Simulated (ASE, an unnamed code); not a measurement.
## Convergence of a linear-scaling basis for wurtzite SiC, size series (72 atoms)

Wanted: errors and times of a linear-scaling basis for wurtzite SiC, size series (72 atoms). A setting counts as converged where the r.m.s. difference of forces stays under 1 % of the r.m.s. force.

Program: the unnamed code. Level of theory: Kohn-Sham DFT, PBE, PAW (set soft_2), plane waves. Results are calculated unless marked as measured.

## Step 1: Set-up

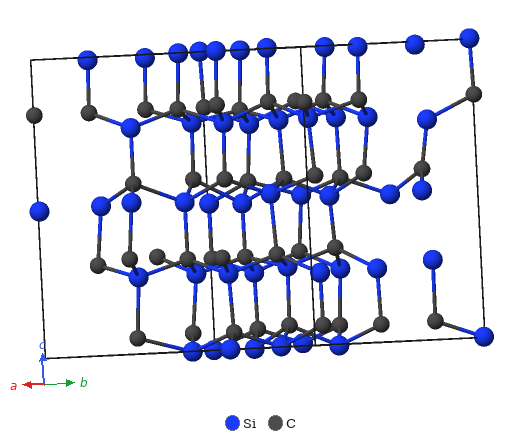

The cell as given, slightly off an axis (silicon blue, carbon dark grey). Bonds to atoms that aren't drawn are left out. Some periodic images of atoms are drawn too.

The cell holds 72 atoms: 36 Si and 36 C. Its edges and angles: a = 9.228 Å, b = 9.228 Å, c = 10.096 Å, α = 90.0°, β = 90.0°, γ = 120.0°. It derives from SiC (wurtzite), repeated 3×3×2. Wurtzite SiC (a = 3.076 Å, c = 5.048 Å), 3 x 3 x 2 conventional cells; every coordinate displaced by a Gaussian of 0.08 Å.

Limits known from the start: Only the Γ point is sampled, in a cell whose shortest periodic width is 8 Å.

## Step 2: Plane-wave single point

This run is the reference for what follows, at a cutoff of 420 eV.

File input.yaml:

```yaml
crystal:
  lattice:
    - [9.228, 0.0, 0.0]
    - [-4.614, 7.99168, 0.0]
    - [0.0, 0.0, 10.096]
  atoms:
    - { symbol: Si, position: [0.012, 0.0042, 0.00204] }
    - { symbol: C, position: [0.10497, 0.22815, 0.06488] }
    - { symbol: Si, position: [0.10923, 0.22773, 0.25402] }
    - { symbol: C, position: [0.00668, 0.00912, 0.30757] }
    - { symbol: Si, position: [0.00132, 0.00575, 0.49234] }
    - { symbol: C, position: [0.12199, 0.22921, 0.56027] }
    - { symbol: Si, position: [0.12828, 0.2479, 0.75154] }
    - { symbol: C, position: [0.00224, 0.00475, 0.81427] }
    - { symbol: Si, position: [0.01791, 0.33782, 0.01031] }
    - { symbol: C, position: [0.1237, 0.54367, 0.06461] }
    - { symbol: Si, position: [0.11029, 0.54722, 0.25338] }
    - { symbol: C, position: [0.00122, 0.33072, 0.31816] }
    - { symbol: Si, position: [0.00326, 0.34869, 0.50632] }
    - { symbol: C, position: [0.10084, 0.55713, 0.55802] }
    - { symbol: Si, position: [0.09578, 0.54937, 0.75984] }
    - { symbol: C, position: [0.00753, 0.34749, 0.82131] }
    - { symbol: Si, position: [0.994, 0.68191, 7.0e-05] }
    - { symbol: C, position: [0.0763, 0.86792, 0.06232] }
    - { symbol: Si, position: [0.1054, 0.88752, 0.26758] }
    - { symbol: C, position: [0.99471, 0.66873, 0.30716] }
    - { symbol: Si, position: [0.01432, 0.68435, 0.49381] }
    - { symbol: C, position: [0.10294, 0.86271, 0.57335] }
    - { symbol: Si, position: [0.09872, 0.88746, 0.73754] }
    - { symbol: C, position: [0.98918, 0.67202, 0.81957] }
    - { symbol: Si, position: [0.3348, 0.00434, 0.98921] }
    - { symbol: C, position: [0.46227, 0.21284, 0.06101] }
    - { symbol: Si, position: [0.42234, 0.21016, 0.25922] }
    - { symbol: C, position: [0.33691, 0.01547, 0.32213] }
    - { symbol: Si, position: [0.31044, 0.98949, 0.50116] }
    - { symbol: C, position: [0.45468, 0.2369, 0.57509] }
    - { symbol: Si, position: [0.46069, 0.2447, 0.76492] }
    - { symbol: C, position: [0.34898, 0.00601, 0.81649] }
    - { symbol: Si, position: [0.32703, 0.35219, 0.99906] }
    - { symbol: C, position: [0.4378, 0.55488, 0.07179] }
    - { symbol: Si, position: [0.42854, 0.5527, 0.26833] }
    - { symbol: C, position: [0.33216, 0.33752, 0.30774] }
    - { symbol: Si, position: [0.32025, 0.32852, 0.48724] }
    - { symbol: C, position: [0.43936, 0.5622, 0.5629] }
    - { symbol: Si, position: [0.44083, 0.5539, 0.75975] }
    - { symbol: C, position: [0.31363, 0.33213, 0.79935] }
    - { symbol: Si, position: [0.33595, 0.67132, 0.99622] }
    - { symbol: C, position: [0.45577, 0.90605, 0.05989] }
    - { symbol: Si, position: [0.45065, 0.8974, 0.24723] }
    - { symbol: C, position: [0.32074, 0.66446, 0.32433] }
    - { symbol: Si, position: [0.35075, 0.67136, 0.49846] }
    - { symbol: C, position: [0.46364, 0.87344, 0.56827] }
    - { symbol: Si, position: [0.46843, 0.90059, 0.75498] }
    - { symbol: C, position: [0.33146, 0.65398, 0.81792] }
    - { symbol: Si, position: [0.66032, 0.9967, 0.99071] }
    - { symbol: C, position: [0.77402, 0.20299, 0.05285] }
    - { symbol: Si, position: [0.77731, 0.2193, 0.25619] }
    - { symbol: C, position: [0.67287, 0.00608, 0.30276] }
    - { symbol: Si, position: [0.66802, 0.02476, 0.50038] }
    - { symbol: C, position: [0.79385, 0.22743, 0.56958] }
    - { symbol: Si, position: [0.76607, 0.21024, 0.75684] }
    - { symbol: C, position: [0.67166, 0.99944, 0.81428] }
    - { symbol: Si, position: [0.66304, 0.33452, 0.99923] }
    - { symbol: C, position: [0.76356, 0.55367, 0.05655] }
    - { symbol: Si, position: [0.76936, 0.54765, 0.25362] }
    - { symbol: C, position: [0.66064, 0.33104, 0.30862] }
    - { symbol: Si, position: [0.66313, 0.33164, 0.5] }
    - { symbol: C, position: [0.78164, 0.55802, 0.57028] }
    - { symbol: Si, position: [0.77633, 0.56092, 0.75851] }
    - { symbol: C, position: [0.66218, 0.32206, 0.81191] }
    - { symbol: Si, position: [0.6626, 0.66254, 0.00228] }
    - { symbol: C, position: [0.78368, 0.89687, 0.06648] }
    - { symbol: Si, position: [0.77878, 0.89204, 0.24213] }
    - { symbol: C, position: [0.67658, 0.67135, 0.31052] }
    - { symbol: Si, position: [0.65308, 0.64413, 0.51422] }
    - { symbol: C, position: [0.76855, 0.88468, 0.56823] }
    - { symbol: Si, position: [0.77095, 0.87085, 0.7613] }
    - { symbol: C, position: [0.66739, 0.66092, 0.82235] }
kpoints:
  mp_grid: { grid: [1, 1, 1] }
hamiltonian:
  xc: pbe
scf:
  occupations: { method: fixed }
output:
  forces: true
  stress: true
  populations: true
  dos:
    method: { smearing: { sigma: 0.08 } }
    de: 0.1
    projected: { site_lists: { C: [C], Si: [Si] } }
  eigenvalues: true
```

The run is started by

```bash
> dft run input.yaml --threads 32 --pin off --max-ram 92160MiB --backend cuda --events-out ev --progress --plain --runs-dir out --max-vram 78GiB
```

Numbers of over 12 decimals in the logs are rounded to 6 here.

Log:

```text
Engine: dft, aarch64-unknown-linux-gnu
Pseudopotentials: kind: paw
Pseudopotential: Si, paw, valence charge 4, recommended cutoff 420 eV (normal), Si.paw
Pseudopotential: C, paw, valence charge 4, recommended cutoff 420 eV (normal), C.paw
[... 5 lines on functional and potentials left out ...]
device memory: the entry about to start is reckoned to put 3.3 GiB on a device that reports 182.5 GiB free (of which the cap on the GPU budget leaves the run 78.0 GiB)
GPU FFT provider: cuFFT
GPU libraries: cuBLAS 13.8.1, cuFFT 12.4.0, cuSOLVER 12.3.2
GPU matrix products: emulated (plane waves: as basis.precision tells), large ones in fixed point in workspaces of 1.00 GiB
Crystal: 72 atoms, lattice volume = 744.552 Å³
Basis set: ecut = 420 eV, 14493 PW (Γ), exchange–correlation on 128×128×144 points (8 copies of the dense FFT grid, shifted against one another)
Bands: 216, of which v1, the nominal top of the filled ones, is band 144 counted from 1 (143 counted from 0)
Symmetry: 1 space group operations
Space group: P1 (ITA 1), of the structure as read, at distance tolerance 9.1e-5 Å
k-points: 1
[... 5 lines on functional and potentials left out ...]
Initial density: superposition of atomic densities (neutral atoms: chi_scale 0, normalization atom), corrected by the library's trained network
Initial wavefunctions: pseudopotential atomic-orbital guess
GPU buffer pool allocated for 294912 grid points (all kernels)
GPU transforms: local potential and band sums: pruned to the plane-wave sphere, on 64×64×72
Functional: x = pbe(κ = 0.804, μ = 0.219515), c = pbe(β = 0.066725)
SCF iter   1: F=—  HF=-31908.632577 eV  |F-HF|=—  |Δ(HF+E_count)|=         —  Δρ=7.30e-3  dr2=3.79e-1  ethr=1.77e-3  ⟨swp⟩=5.0  Hψ=806  notcnv=0  defer=70
preconditioner: auto → Resta (q_TF=auto, 2.329 Å⁻¹)  ε∞=5.0  [insulator: Δε(μ)=1.414 eV  Ē_g=11.515 eV  n_scr=156 (ndim 8)  ℏωp=23.1 eV  f_vac=0.000  ε∞_Penn≈5.0]
SCF iter   2: F=—  HF=-31908.562727 eV  |F-HF|=—  |Δ(HF+E_count)|=   6.98e-2  Δρ=3.57e-3  dr2=6.45e-2  ethr=1.32e-4  ⟨swp⟩=3.0  Hψ=391  notcnv=0  defer=68
SCF iter   3: F=—  HF=-31908.555392 eV  |F-HF|=—  |Δ(HF+E_count)|=   7.34e-3  Δρ=9.71e-4  dr2=5.30e-3  ethr=2.24e-5  ⟨swp⟩=3.0  Hψ=277  notcnv=0  defer=70
SCF iter   4: F=—  HF=-31908.555047 eV  |F-HF|=—  |Δ(HF+E_count)|=   3.45e-4  Δρ=1.85e-4  dr2=2.51e-4  ethr=1.84e-6  ⟨swp⟩=2.0  Hψ=263  notcnv=0  defer=70
SCF iter   5: F=—  HF=-31908.557739 eV  |F-HF|=—  |Δ(HF+E_count)|=   2.69e-3  Δρ=7.05e-5  dr2=4.45e-5  ethr=8.71e-8  ⟨swp⟩=2.0  Hψ=294  notcnv=0  defer=65
SCF iter   6: F=—  HF=-31908.557666 eV  |F-HF|=—  |Δ(HF+E_count)|=   7.28e-5  Δρ=1.75e-5  dr2=2.20e-6  ethr=1.55e-8  ⟨swp⟩=2.0  Hψ=339  notcnv=0  defer=65
SCF iter   7: F=—  HF=-31908.557668 eV  |F-HF|=—  |Δ(HF+E_count)|=   1.50e-6  Δρ=4.14e-6  dr2=1.52e-7  ethr=7.65e-10  ⟨swp⟩=2.0  Hψ=296  notcnv=0  defer=65
SCF iter   8: F=-31908.557668 eV  HF=-31908.557668 eV  |F-HF|=8.87e-9  |Δ(HF+E_count)|=   5.69e-8  Δρ=1.58e-6  dr2=2.22e-8  ethr=3.47e-11  ⟨swp⟩=15.0  Hψ=1446  notcnv=0
SCF 1 converged in 8 iterations: F = -31908.557668 eV  dr2 = 2.22e-8
  greatest PAW one-centre occupation: 0.678 electrons in one spin orbital (limit 2), on the C atom at site 21 (counted from 0), in its partial waves of l = 0
SCF converged after 8 iterations
Free energy (F): -31908.557668 eV
Harris-Foulkes:  -31908.557668 eV  (|F-HF|=8.87e-9)
Internal energy: -31908.557668 eV  (E = F + TS)
E sigma→0 (E₀):  -31908.557668 eV
Fermi energy:    10.145834 eV
--- Per-component energies (eV) ---
  E_band       = 1047.751922
  E_kinetic    = 4948.857274
  E_local      = -3982.877418  (includes V_loc(G=0)·N_el)
  E_nonlocal   = 1877.852118
  E_hartree    = 1245.514408
  E_xc         = -3806.910609
  E_vxc        = -3948.307407  (∫ρ·V_xc dr)
  E_paw        = -22041.519710  (= ΣΔE_a)
  E_vpaw       = -338.802262  (= ΣTr[D̂ρ^β])
  E_aug_tail   = 0.000502  (compensation charges beyond the density's cutoff)
  E_ewald      = -10149.474233
  E_smearing   = -0.000000  (= −TS)
  E_closure    = 0.000000  (closes the sum)
  Σ components = -31908.557668   (vs F -31908.557668, Δ=0.00e0)
--- Forces (eV/Å), atoms counted from 1 ---
[... 72 lines of forces left out ...]
  max |Σ_I F_I| component: 1.09e-4 eV/Å
--- Stress (GPa, compression-positive) ---
       11.523989       0.165240       0.428977
        0.165239      15.704689       0.984835
        0.428976       0.984833       6.755091
  P = ⅓ Tr σ = 11.3279 GPa (113.279 kbar)
--- Band table (eV) ---
[... left out ...]
--- Löwdin populations: 72 sites ---
  site symbol       q [e]
[... 72 lines, one an atom, left out ...]
  spilling = 0.010750 (of n_electrons = 288.000000)
```

The job ended after 1 s (1 × NVIDIA GB200 with 32 threads of Arm Neoverse V2, shared host; peak memory 1.1 GiB).

Reading the cycles: dr2 is the Hartree energy of the density residual (eV), the measure of convergence; HF is the Harris–Foulkes estimate of the energy, which meets the free energy F at convergence.

That memory is the host's; the program planned up to 3.3 GiB on the GPU. Forces of this run were stored rounded, and per-atom blocks of the log weren't kept.

The run gave:

```
free energy                                      : -31908.5577 eV
free energy per atom                             : -443.1744 eV/atom
SCF cycles                                       : 8
pressure                                         : 11.33 GPa
r.m.s. force component                           : 2.613 eV/Å
longest force                                    : 12.15 eV/Å
Fermi energy                                     : 10.15 eV
gap (highest filled to lowest empty level) : 1.337 eV
spilling of the projection                       : 0.01075
```

Neighbours are counted within 2.28 Å (C-Si), cutoffs set anew for this text.

Length of the force by element and coordination:

```tsv
element	coordination	atoms	mean length of the force (eV/Å)	spread	least	most
C	all	36	3.68	2.30	0.875	12.1
C	3	1	6.16	-	6.16	6.16
C	4	35	3.61	2.30	0.875	12.1
Si	all	36	4.19	2.14	0.647	11.2
Si	3	1	3.20	-	3.20	3.20
Si	4	35	4.22	2.17	0.647	11.2
```

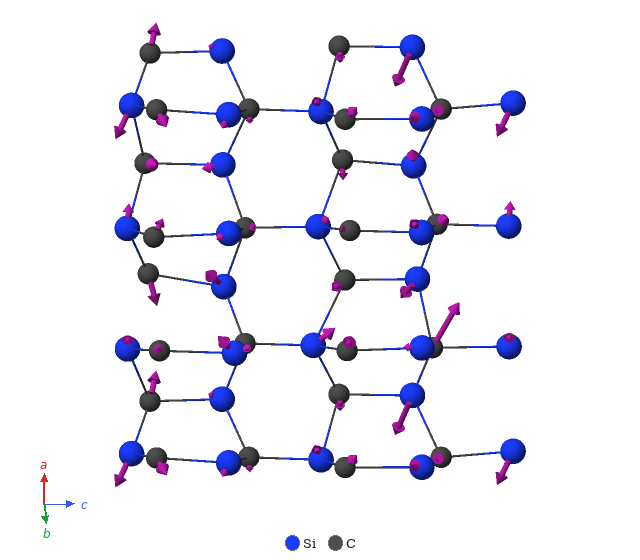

Forces as arrows; the longest in the cell is 12.1 eV/Å. Drawn is a slice 4 Å thick, seen along the normal of the ac plane, with neighbouring cells across it.

Löwdin charges by element and coordination (they lack the spilled electrons, 0.043 e an atom on average):

```tsv
element	coordination	atoms	mean charge (e)	spread	least	most
C	all	36	-1.02	0.0388	-1.09	-0.912
C	3	1	-0.963	-	-0.963	-0.963
C	4	35	-1.02	0.0383	-1.09	-0.912
Si	all	36	1.10	0.0459	0.994	1.16
Si	3	1	1.00	-	1.00	1.00
Si	4	35	1.10	0.0433	0.994	1.16
```

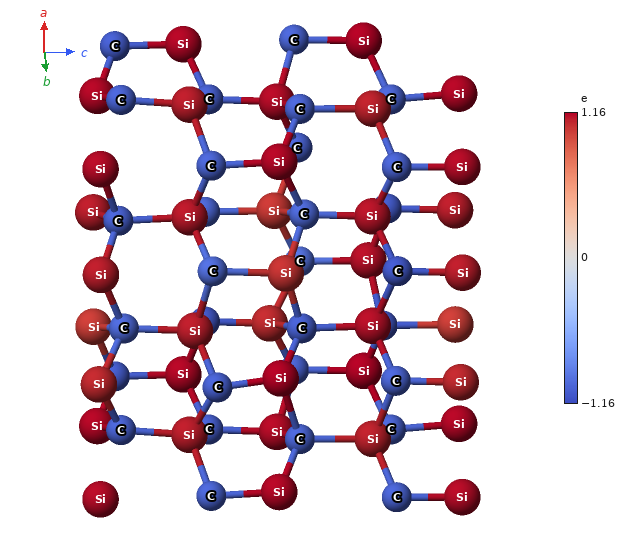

Atoms coloured by Löwdin charge. Drawn is a slice 4 Å thick, seen along the normal of the ac plane, with neighbouring cells across it. Bonds to atoms that aren't drawn are left out.

Density of states as counts of states in windows of 1 eV (from the Fermi level), total and some projections:

```tsv
from (eV)	to (eV)	total	C p	Si p	Si s	C s
-14	-13	15.6	1.3	4.6	3.5	6.1
-13	-12	10.8	0.9	3.1	2.3	4.4
-12	-11	18.4	0.8	6.0	1.8	9.7
-11	-10	9.2	0.3	3.0	0.7	5.1
-10	-9	2.0	0.9	0.6	0.4	0.1
-9	-8	14.4	7.4	1.7	4.9	0.4
-8	-7	24.2	11.9	5.2	4.9	2.1
-7	-6	33.4	17.0	9.4	4.0	2.8
-6	-5	11.8	6.6	3.2	0.9	1.0
-5	-4	20.2	12.2	5.1	1.1	1.5
-4	-3	34.3	22.6	9.8	0.7	0.8
-3	-2	34.5	23.9	9.1	0.6	0.4
-2	-1	25.5	19.0	5.5	0.3	0.2
-1	0	14.3	11.9	1.8	0.1	0.1
0	1	1.4	1.3	0.1	0.0	0.0
1	2	4.0	0.8	2.2	0.1	0.1
2	3	19.6	2.0	8.6	3.2	3.0
3	4	21.6	2.5	9.5	2.5	3.7
4	5	20.3	3.3	7.6	2.6	3.0
```

The curve was stored every 0.100 eV, coarse against its broadening of 0.08 eV, so these counts are rough.

With fixed occupations the program's Fermi level is the highest filled level; weight inside the gap is the broadening of levels at its edges.

Between -17 and -14 eV lie 18 more states.

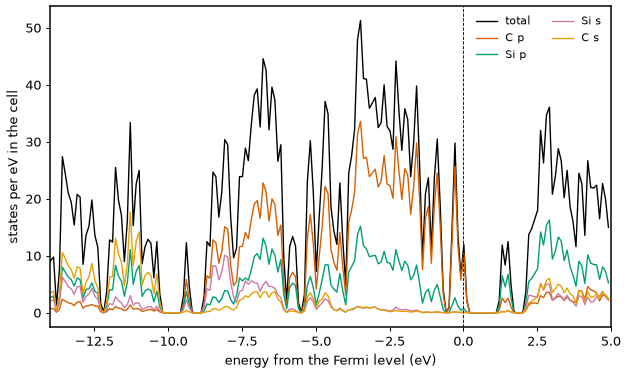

Total and projected density of states, with the broadening of the input.

Not all projections were asked for or kept, so they needn't add up to the total.

The levels nearest the highest filled one (over half full), pooled over k-points and spins:

```tsv
level less the highest filled one (eV)	occupation
-0.867	2
-0.779	2
-0.332	2
-0.295	2
-0.225	2
0	2
1.34	0
1.53	0
2.22	0
2.36	0
2.48	0
2.60	0
```

Mean Löwdin charges: C -1.02, Si +1.10 e (they miss 1.1 % of the electrons, so they add up to more than the cell's charge).

## Step 3: Local order

Bonds and neighbours are counted at the geometry of the runs.

Density 3.22 g/cm³, 10.34 Å³ an atom.

Pair distribution functions g(r), in bins of 0.2 Å:

```tsv
r (Å)	total	C-C	C-Si	Si-Si
1.50	0.05	0.00	0.09	0.00
1.70	1.25	0.00	2.49	0.00
1.90	2.62	0.00	5.24	0.00
2.10	0.68	0.00	1.35	0.00
2.30	0.07	0.00	0.13	0.00
2.50	0.00	0.00	0.00	0.00
2.70	0.06	0.12	0.00	0.12
2.90	1.35	2.51	0.05	2.77
3.10	3.31	6.12	0.59	5.96
3.30	1.02	1.63	0.46	1.53
3.50	1.32	0.04	2.60	0.04
3.70	1.20	0.00	2.41	0.00
3.90	0.21	0.00	0.41	0.00
4.10	0.26	0.29	0.20	0.37
4.30	1.14	1.26	1.00	1.28
4.50	1.29	1.03	1.61	0.91
4.70	1.03	0.02	2.03	0.06
4.90	0.60	0.28	0.95	0.22
5.10	0.55	1.14	0.04	0.98
5.30	1.58	3.04	0.03	3.22
5.50	1.06	1.36	0.75	1.39
5.70	0.93	0.57	1.32	0.53
5.90	1.34	1.95	0.78	1.88
6.10	1.06	1.15	0.90	1.31
6.30	1.15	0.45	1.85	0.42
6.50	1.05	0.09	2.03	0.04
6.70	0.67	0.41	0.88	0.53
6.90	1.08	1.31	0.87	1.25
```

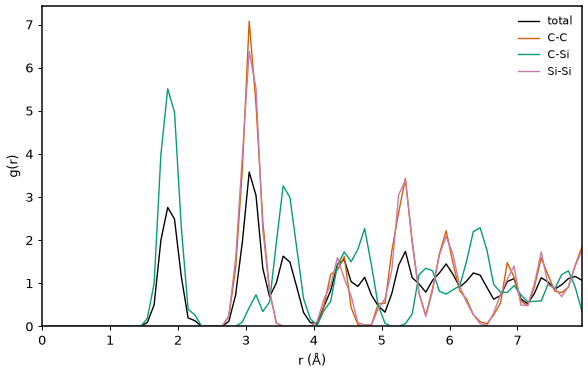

Pair distribution functions.

Bonds by pair of elements; cutoffs follow the first minimum of g(r), held within bounds set by covalent radii, and pairs that aren't listed don't count as bonded (cutoffs were set anew for this text, so counts can differ from the run's own analysis):

```tsv
pair A-B	cutoff (Å)	bonds	mean length (Å)	spread (Å)	shortest (Å)	B about A	A about B
C-Si	2.28	143	1.89	0.122	1.56	3.97	3.97
```

How many atoms have how many bonded neighbours:

```tsv
element	mean	3	4
C	3.97	1	35
Si	3.97	1	35
```

Bond angles (no mean is given where the spread exceeds 20°):

```tsv
angle	count	mean (°)	spread (°)
Si-C-Si	213	109	5.2
C-Si-C	213	109	5.4
```

Bond length by coordination (bonds to H left out):

```tsv
element	coordination	atoms	mean bond length (Å)
C	3	1	1.86
C	4	35	1.89
Si	3	1	1.90
Si	4	35	1.89
```

Rings of the network by King's shortest-path rule, up to 12 atoms, one path for each pair of neighbours; H, halogens, alkali and alkaline-earth atoms are left out, and the last column divides by all other atoms, bonded or not:

```tsv
ring size (atoms)	rings	per network atom
6	137	1.90
8	2	0.028
```

First main peaks of g(r), for some of the pairs, lie near 3.08 Å (C-C), 1.85 Å (C-Si) and 3.07 Å (Si-Si). By these cutoffs 97 % of C atoms have 4 and 97 % of Si atoms have 4 bonded neighbours. The Si-C-Si angle averages 109° with a spread of 5°. Rings of 6 atoms are the most common (99 % of those counted); sizes run from 6 to 8.

(Continued in part 2 of 2.)

[Logs are printed without paths, hosts, clocks, repeated set-up lines and the standing remarks that a program may print on its own settings, such as how far it seeks lower states.]

[Hosts, paths, dates, database ids (printed as entryN), source tags and the programs' standing remarks are cut or masked in the printed files.]
